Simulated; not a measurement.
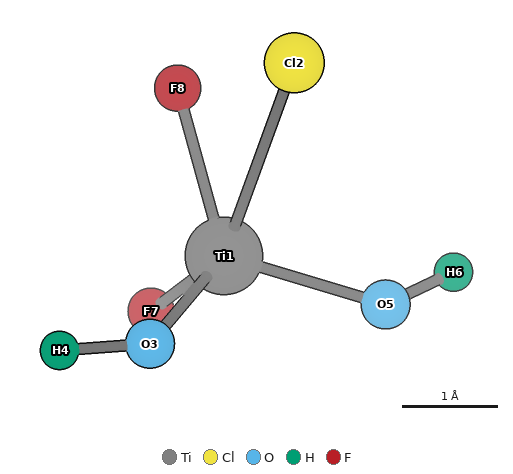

Fig. 1: The starting structure (ball-and-stick view, seen at a tilt; atoms are numbered from 1 in the order of the input). Sticks mark near contacts.

Molecular dynamics, with input and output: TiH$_{2}$ClO$_{2}$F$_{2}$ (part 1 of 3)

System: TiH$_{2}$ClO$_{2}$F$_{2}$, multiplicity 2.
Method: UKS PBE/def2-SVP.

It belongs to a series of runs on one base structure; here: dynamics from the highest image of the converged band. Figures and captions count atoms from 1; the log counts them from 0 in places.

## Input file
```yaml
crystal:
  periodic: [false, false, false]
  atoms:
    - { symbol: Ti, position_ang: [0.023505, -0.201262, 0.294811] }
    - { symbol: Cl, position_ang: [-0.217052, 1.146573, 2.719382] }
    - { symbol: O, position_ang: [1.664191, 0.444797, 0.033454] }
    - { symbol: H, position_ang: [2.513086, -0.016755, 0.16393] }
    - { symbol: O, position_ang: [-1.149332, 0.920597, -0.439555] }
    - { symbol: H, position_ang: [-2.123462, 0.896807, -0.431225] }
    - { symbol: F, position_ang: [-0.045231, -1.65878, -0.688938] }
    - { symbol: F, position_ang: [-0.356503, -1.074679, 1.882241] }
magnetization:
  spin_polarized: true
  initial_magnetization: 1
basis:
  gaussian: { orbitals: def2-SVP }
hamiltonian:
  xc: pbe
md:
  timestep: 0.5
  n_steps: 200
  ensemble: nve
  temperature: 300.0
  initial_velocities: maxwell_boltzmann
  seed: 4340
```

Hardware: 4 threads of Arm Neoverse V2, 24 GiB of memory available, shared host.

Command:
```bash
dft run input.yaml --threads 4 --pin off --max-ram 5120MiB --backend cpu --events-out ev --progress --plain --runs-dir out
```

## What the program printed
```
Engine: dft, aarch64-unknown-linux-gnu
Functional definition: PBE
  parameter kappa = 0.804
  parameter beta = 0.06672455060314922
  exchange = pbe_x(kappa = kappa, mu = beta*pi^2/3)
  correlation = pbe_c(beta = beta)
1273 factors; their error is unknown
mean field evaluation 1: about -45153.4827 eV, gradient 6.7e1 eV
mean field evaluation 2: about -44664.4417 eV, gradient 3.2e2 eV
mean field evaluation 4: about -45153.9341 eV, gradient 6.3e1 eV
mean field evaluation 8: about -45169.2946 eV, gradient 1.4e0 eV
mean field evaluation 16: about -45169.2550 eV, gradient 2.4e-3 eV
mean field evaluation 32: about -45169.2274 eV, gradient 2.4e0 eV
mean field -45169.25496126 eV, -1659.9395030056 hartree, gradient 2.6e-5 eV, S^2 0.751946; 6 other end points of the search recorded, 0 dependent functions left out
the calculation of the forces begins
reference -45169.25506468 eV, -1659.9395068061 hartree; 38, 37 occupied and 77, 78 virtual orbitals, 1273 factors
md step     0: t =     0.00 fs  T =   300.0 K  F+E_penalty+E_count = -45169.25496126 eV  E_kin = 0.232668 eV  conserved = -45169.02229326 eV  (131 SCF iters)
these checks for a lower state are left out or cut short: starts, cluster_reference, orbital_swaps, neighbouring_geometries, increment
1273 factors; their error is unknown
mean field -45169.25390368 eV, -1659.9394641405 hartree, gradient 1.1e-5 eV, S^2 0.751944; 0 other end points of the search recorded, 0 dependent functions left out
the calculation of the forces begins
reference -45169.25400710 eV, -1659.9394679409 hartree; 38, 37 occupied and 77, 78 virtual orbitals, 1273 factors
md step     1: t =     0.50 fs  T =   298.7 K  F+E_penalty+E_count = -45169.25390368 eV  E_kin = 0.231629 eV  conserved = -45169.02227449 eV  (38 SCF iters)
[... from here on the SCF iterations and repeated set-up lines of each step are left out, up to the last step ...]
md step     2: t =     1.00 fs  T =   295.1 K  F+E_penalty+E_count = -45169.25108513 eV  E_kin = 0.228861 eV  conserved = -45169.02222373 eV  (38 SCF iters)
md step     3: t =     1.50 fs  T =   290.3 K  F+E_penalty+E_count = -45169.24730397 eV  E_kin = 0.225139 eV  conserved = -45169.02216536 eV  (39 SCF iters)
md step     4: t =     2.00 fs  T =   285.4 K  F+E_penalty+E_count = -45169.24347630 eV  E_kin = 0.221350 eV  conserved = -45169.02212590 eV  (39 SCF iters)
md step     5: t =     2.50 fs  T =   281.2 K  F+E_penalty+E_count = -45169.24022561 eV  E_kin = 0.218104 eV  conserved = -45169.02212175 eV  (39 SCF iters)
md step     6: t =     3.00 fs  T =   277.8 K  F+E_penalty+E_count = -45169.23762361 eV  E_kin = 0.215470 eV  conserved = -45169.02215374 eV  (39 SCF iters)
md step     7: t =     3.50 fs  T =   274.6 K  F+E_penalty+E_count = -45169.23518023 eV  E_kin = 0.212975 eV  conserved = -45169.02220569 eV  (39 SCF iters)
md step     8: t =     4.00 fs  T =   270.6 K  F+E_penalty+E_count = -45169.23208673 eV  E_kin = 0.209833 eV  conserved = -45169.02225334 eV  (39 SCF iters)
md step     9: t =     4.50 fs  T =   264.7 K  F+E_penalty+E_count = -45169.22760105 eV  E_kin = 0.205328 eV  conserved = -45169.02227286 eV  (39 SCF iters)
md step    10: t =     5.00 fs  T =   256.8 K  F+E_penalty+E_count = -45169.22142037 eV  E_kin = 0.199169 eV  conserved = -45169.02225178 eV  (39 SCF iters)
md step    11: t =     5.50 fs  T =   247.1 K  F+E_penalty+E_count = -45169.21387284 eV  E_kin = 0.191677 eV  conserved = -45169.02219603 eV  (39 SCF iters)
md step    12: t =     6.00 fs  T =   236.9 K  F+E_penalty+E_count = -45169.20582233 eV  E_kin = 0.183693 eV  conserved = -45169.02212904 eV  (39 SCF iters)
md step    13: t =     6.50 fs  T =   227.2 K  F+E_penalty+E_count = -45169.19830286 eV  E_kin = 0.176221 eV  conserved = -45169.02208185 eV  (35 SCF iters)
md step    14: t =     7.00 fs  T =   219.2 K  F+E_penalty+E_count = -45169.19204353 eV  E_kin = 0.169967 eV  conserved = -45169.02207621 eV  (34 SCF iters)
md step    15: t =     7.50 fs  T =   212.8 K  F+E_penalty+E_count = -45169.18713553 eV  E_kin = 0.165023 eV  conserved = -45169.02211206 eV  (34 SCF iters)
md step    16: t =     8.00 fs  T =   207.4 K  F+E_penalty+E_count = -45169.18303238 eV  E_kin = 0.160865 eV  conserved = -45169.02216735 eV  (39 SCF iters)
md step    17: t =     8.50 fs  T =   202.0 K  F+E_penalty+E_count = -45169.17888594 eV  E_kin = 0.156675 eV  conserved = -45169.02221086 eV  (39 SCF iters)
md step    18: t =     9.00 fs  T =   195.7 K  F+E_penalty+E_count = -45169.17402510 eV  E_kin = 0.151806 eV  conserved = -45169.02221939 eV  (38 SCF iters)
md step    19: t =     9.50 fs  T =   188.4 K  F+E_penalty+E_count = -45169.16831660 eV  E_kin = 0.146128 eV  conserved = -45169.02218835 eV  (39 SCF iters)
md step    20: t =    10.00 fs  T =   180.7 K  F+E_penalty+E_count = -45169.16223817 eV  E_kin = 0.140106 eV  conserved = -45169.02213259 eV  (34 SCF iters)
md step    21: t =    10.50 fs  T =   173.5 K  F+E_penalty+E_count = -45169.15665330 eV  E_kin = 0.134576 eV  conserved = -45169.02207752 eV  (34 SCF iters)
md step    22: t =    11.00 fs  T =   168.1 K  F+E_penalty+E_count = -45169.15241793 eV  E_kin = 0.130371 eV  conserved = -45169.02204719 eV  (34 SCF iters)
md step    23: t =    11.50 fs  T =   165.0 K  F+E_penalty+E_count = -45169.15000542 eV  E_kin = 0.127951 eV  conserved = -45169.02205458 eV  (33 SCF iters)
md step    24: t =    12.00 fs  T =   164.0 K  F+E_penalty+E_count = -45169.14930783 eV  E_kin = 0.127213 eV  conserved = -45169.02209517 eV  (34 SCF iters)
md step    25: t =    12.50 fs  T =   164.5 K  F+E_penalty+E_count = -45169.14969400 eV  E_kin = 0.127542 eV  conserved = -45169.02215176 eV  (35 SCF iters)
md step    26: t =    13.00 fs  T =   165.2 K  F+E_penalty+E_count = -45169.15028408 eV  E_kin = 0.128084 eV  conserved = -45169.02220005 eV  (35 SCF iters)
md step    27: t =    13.50 fs  T =   165.2 K  F+E_penalty+E_count = -45169.15033078 eV  E_kin = 0.128112 eV  conserved = -45169.02221892 eV  (40 SCF iters)
md step    28: t =    14.00 fs  T =   164.2 K  F+E_penalty+E_count = -45169.14954835 eV  E_kin = 0.127349 eV  conserved = -45169.02219961 eV  (40 SCF iters)
md step    29: t =    14.50 fs  T =   162.6 K  F+E_penalty+E_count = -45169.14824497 eV  E_kin = 0.126094 eV  conserved = -45169.02215100 eV  (35 SCF iters)
md step    30: t =    15.00 fs  T =   161.3 K  F+E_penalty+E_count = -45169.14717884 eV  E_kin = 0.125081 eV  conserved = -45169.02209759 eV  (34 SCF iters)
md step    31: t =    15.50 fs  T =   161.3 K  F+E_penalty+E_count = -45169.14717634 eV  E_kin = 0.125108 eV  conserved = -45169.02206839 eV  (35 SCF iters)
md step    32: t =    16.00 fs  T =   163.2 K  F+E_penalty+E_count = -45169.14868461 eV  E_kin = 0.126603 eV  conserved = -45169.02208149 eV  (34 SCF iters)
md step    33: t =    16.50 fs  T =   166.8 K  F+E_penalty+E_count = -45169.15149672 eV  E_kin = 0.129364 eV  conserved = -45169.02213287 eV  (35 SCF iters)
md step    34: t =    17.00 fs  T =   171.0 K  F+E_penalty+E_count = -45169.15481478 eV  E_kin = 0.132617 eV  conserved = -45169.02219816 eV  (35 SCF iters)
md step    35: t =    17.50 fs  T =   174.6 K  F+E_penalty+E_count = -45169.15762424 eV  E_kin = 0.135378 eV  conserved = -45169.02224633 eV  (40 SCF iters)
md step    36: t =    18.00 fs  T =   176.5 K  F+E_penalty+E_count = -45169.15917185 eV  E_kin = 0.136915 eV  conserved = -45169.02225660 eV  (40 SCF iters)
md step    37: t =    18.50 fs  T =   176.7 K  F+E_penalty+E_count = -45169.15929256 eV  E_kin = 0.137066 eV  conserved = -45169.02222698 eV  (40 SCF iters)
md step    38: t =    19.00 fs  T =   175.7 K  F+E_penalty+E_count = -45169.15843850 eV  E_kin = 0.136264 eV  conserved = -45169.02217460 eV  (40 SCF iters)
md step    39: t =    19.50 fs  T =   174.4 K  F+E_penalty+E_count = -45169.15741964 eV  E_kin = 0.135295 eV  conserved = -45169.02212504 eV  (34 SCF iters)
md step    40: t =    20.00 fs  T =   173.9 K  F+E_penalty+E_count = -45169.15700556 eV  E_kin = 0.134905 eV  conserved = -45169.02210088 eV  (33 SCF iters)
md step    41: t =    20.50 fs  T =   174.7 K  F+E_penalty+E_count = -45169.15757353 eV  E_kin = 0.135462 eV  conserved = -45169.02211189 eV  (34 SCF iters)
md step    42: t =    21.00 fs  T =   176.4 K  F+E_penalty+E_count = -45169.15895103 eV  E_kin = 0.136798 eV  conserved = -45169.02215261 eV  (41 SCF iters)
md step    43: t =    21.50 fs  T =   178.3 K  F+E_penalty+E_count = -45169.16050146 eV  E_kin = 0.138297 eV  conserved = -45169.02220448 eV  (41 SCF iters)
md step    44: t =    22.00 fs  T =   179.4 K  F+E_penalty+E_count = -45169.16140839 eV  E_kin = 0.139164 eV  conserved = -45169.02224464 eV  (41 SCF iters)
md step    45: t =    22.50 fs  T =   178.9 K  F+E_penalty+E_count = -45169.16103593 eV  E_kin = 0.138782 eV  conserved = -45169.02225438 eV  (41 SCF iters)
md step    46: t =    23.00 fs  T =   176.6 K  F+E_penalty+E_count = -45169.15922146 eV  E_kin = 0.136995 eV  conserved = -45169.02222671 eV  (41 SCF iters)
md step    47: t =    23.50 fs  T =   173.0 K  F+E_penalty+E_count = -45169.15637420 eV  E_kin = 0.134201 eV  conserved = -45169.02217309 eV  (41 SCF iters)
md step    48: t =    24.00 fs  T =   169.2 K  F+E_penalty+E_count = -45169.15330575 eV  E_kin = 0.131187 eV  conserved = -45169.02211859 eV  (41 SCF iters)
md step    49: t =    24.50 fs  T =   166.0 K  F+E_penalty+E_count = -45169.15084577 eV  E_kin = 0.128756 eV  conserved = -45169.02209021 eV  (41 SCF iters)
md step    50: t =    25.00 fs  T =   164.2 K  F+E_penalty+E_count = -45169.14941962 eV  E_kin = 0.127316 eV  conserved = -45169.02210399 eV  (41 SCF iters)
md step    51: t =    25.50 fs  T =   163.3 K  F+E_penalty+E_count = -45169.14881347 eV  E_kin = 0.126660 eV  conserved = -45169.02215318 eV  (41 SCF iters)
md step    52: t =    26.00 fs  T =   162.6 K  F+E_penalty+E_count = -45169.14828179 eV  E_kin = 0.126070 eV  conserved = -45169.02221175 eV  (41 SCF iters)
md step    53: t =    26.50 fs  T =   160.8 K  F+E_penalty+E_count = -45169.14694517 eV  E_kin = 0.124696 eV  conserved = -45169.02224900 eV  (40 SCF iters)
md step    54: t =    27.00 fs  T =   157.3 K  F+E_penalty+E_count = -45169.14425697 eV  E_kin = 0.122010 eV  conserved = -45169.02224651 eV  (40 SCF iters)
md step    55: t =    27.50 fs  T =   152.3 K  F+E_penalty+E_count = -45169.14028676 eV  E_kin = 0.118081 eV  conserved = -45169.02220617 eV  (40 SCF iters)
md step    56: t =    28.00 fs  T =   146.4 K  F+E_penalty+E_count = -45169.13569049 eV  E_kin = 0.113543 eV  conserved = -45169.02214750 eV  (40 SCF iters)
md step    57: t =    28.50 fs  T =   140.9 K  F+E_penalty+E_count = -45169.13140715 eV  E_kin = 0.109310 eV  conserved = -45169.02209693 eV  (40 SCF iters)
md step    58: t =    29.00 fs  T =   136.9 K  F+E_penalty+E_count = -45169.12824509 eV  E_kin = 0.106170 eV  conserved = -45169.02207558 eV  (41 SCF iters)
md step    59: t =    29.50 fs  T =   134.7 K  F+E_penalty+E_count = -45169.12654843 eV  E_kin = 0.104458 eV  conserved = -45169.02209084 eV  (40 SCF iters)
md step    60: t =    30.00 fs  T =   134.0 K  F+E_penalty+E_count = -45169.12607712 eV  E_kin = 0.103943 eV  conserved = -45169.02213451 eV  (40 SCF iters)
md step    61: t =    30.50 fs  T =   134.0 K  F+E_penalty+E_count = -45169.12613412 eV  E_kin = 0.103947 eV  conserved = -45169.02218673 eV  (40 SCF iters)
md step    62: t =    31.00 fs  T =   133.7 K  F+E_penalty+E_count = -45169.12587752 eV  E_kin = 0.103654 eV  conserved = -45169.02222391 eV  (40 SCF iters)
md step    63: t =    31.50 fs  T =   132.1 K  F+E_penalty+E_count = -45169.12469241 eV  E_kin = 0.102464 eV  conserved = -45169.02222802 eV  (40 SCF iters)
md step    64: t =    32.00 fs  T =   129.3 K  F+E_penalty+E_count = -45169.12247432 eV  E_kin = 0.100279 eV  conserved = -45169.02219485 eV  (39 SCF iters)
md step    65: t =    32.50 fs  T =   125.8 K  F+E_penalty+E_count = -45169.11969467 eV  E_kin = 0.097557 eV  conserved = -45169.02213812 eV  (40 SCF iters)
md step    66: t =    33.00 fs  T =   122.6 K  F+E_penalty+E_count = -45169.11718955 eV  E_kin = 0.095104 eV  conserved = -45169.02208519 eV  (140 SCF iters)
md step    67: t =    33.50 fs  T =   120.8 K  F+E_penalty+E_count = -45169.11574123 eV  E_kin = 0.093677 eV  conserved = -45169.02206419 eV  (40 SCF iters)
md step    68: t =    34.00 fs  T =   120.6 K  F+E_penalty+E_count = -45169.11565447 eV  E_kin = 0.093567 eV  conserved = -45169.02208753 eV  (39 SCF iters)
md step    69: t =    34.50 fs  T =   121.8 K  F+E_penalty+E_count = -45169.11657219 eV  E_kin = 0.094429 eV  conserved = -45169.02214356 eV  (39 SCF iters)
md step    70: t =    35.00 fs  T =   123.1 K  F+E_penalty+E_count = -45169.11765407 eV  E_kin = 0.095451 eV  conserved = -45169.02220272 eV  (39 SCF iters)
md step    71: t =    35.50 fs  T =   123.5 K  F+E_penalty+E_count = -45169.11802307 eV  E_kin = 0.095788 eV  conserved = -45169.02223482 eV  (39 SCF iters)
md step    72: t =    36.00 fs  T =   122.5 K  F+E_penalty+E_count = -45169.11722370 eV  E_kin = 0.094998 eV  conserved = -45169.02222538 eV  (39 SCF iters)
md step    73: t =    36.50 fs  T =   120.3 K  F+E_penalty+E_count = -45169.11544438 eV  E_kin = 0.093264 eV  conserved = -45169.02218083 eV  (40 SCF iters)
md step    74: t =    37.00 fs  T =   117.7 K  F+E_penalty+E_count = -45169.11341085 eV  E_kin = 0.091286 eV  conserved = -45169.02212445 eV  (40 SCF iters)
md step    75: t =    37.50 fs  T =   116.0 K  F+E_penalty+E_count = -45169.11202674 eV  E_kin = 0.089943 eV  conserved = -45169.02208326 eV  (40 SCF iters)
md step    76: t =    38.00 fs  T =   115.9 K  F+E_penalty+E_count = -45169.11195069 eV  E_kin = 0.089875 eV  conserved = -45169.02207611 eV  (39 SCF iters)
md step    77: t =    38.50 fs  T =   117.6 K  F+E_penalty+E_count = -45169.11329921 eV  E_kin = 0.091193 eV  conserved = -45169.02210624 eV  (40 SCF iters)
md step    78: t =    39.00 fs  T =   120.5 K  F+E_penalty+E_count = -45169.11559296 eV  E_kin = 0.093432 eV  conserved = -45169.02216113 eV  (40 SCF iters)
md step    79: t =    39.50 fs  T =   123.4 K  F+E_penalty+E_count = -45169.11795619 eV  E_kin = 0.095739 eV  conserved = -45169.02221728 eV  (40 SCF iters)
md step    80: t =    40.00 fs  T =   125.4 K  F+E_penalty+E_count = -45169.11948606 eV  E_kin = 0.097236 eV  conserved = -45169.02224989 eV  (40 SCF iters)
md step    81: t =    40.50 fs  T =   125.6 K  F+E_penalty+E_count = -45169.11964369 eV  E_kin = 0.097401 eV  conserved = -45169.02224302 eV  (40 SCF iters)
md step    82: t =    41.00 fs  T =   124.2 K  F+E_penalty+E_count = -45169.11850242 eV  E_kin = 0.096304 eV  conserved = -45169.02219823 eV  (40 SCF iters)
md step    83: t =    41.50 fs  T =   122.0 K  F+E_penalty+E_count = -45169.11672231 eV  E_kin = 0.094586 eV  conserved = -45169.02213653 eV  (40 SCF iters)
md step    84: t =    42.00 fs  T =   120.1 K  F+E_penalty+E_count = -45169.11522541 eV  E_kin = 0.093136 eV  conserved = -45169.02208956 eV  (39 SCF iters)
md step    85: t =    42.50 fs  T =   119.4 K  F+E_penalty+E_count = -45169.11470775 eV  E_kin = 0.092624 eV  conserved = -45169.02208413 eV  (40 SCF iters)
md step    86: t =    43.00 fs  T =   120.1 K  F+E_penalty+E_count = -45169.11524319 eV  E_kin = 0.093119 eV  conserved = -45169.02212417 eV  (40 SCF iters)
md step    87: t =    43.50 fs  T =   121.3 K  F+E_penalty+E_count = -45169.11622528 eV  E_kin = 0.094037 eV  conserved = -45169.02218824 eV  (39 SCF iters)
md step    88: t =    44.00 fs  T =   121.8 K  F+E_penalty+E_count = -45169.11669076 eV  E_kin = 0.094449 eV  conserved = -45169.02224206 eV  (38 SCF iters)
```

Time and hardware: the PBE/def2-SVP dynamics run behind this (8 atoms in its input) needed 7.2 min (wall time) on 4 threads of Arm Neoverse V2. The machine was shared with other jobs. The program was a development build.
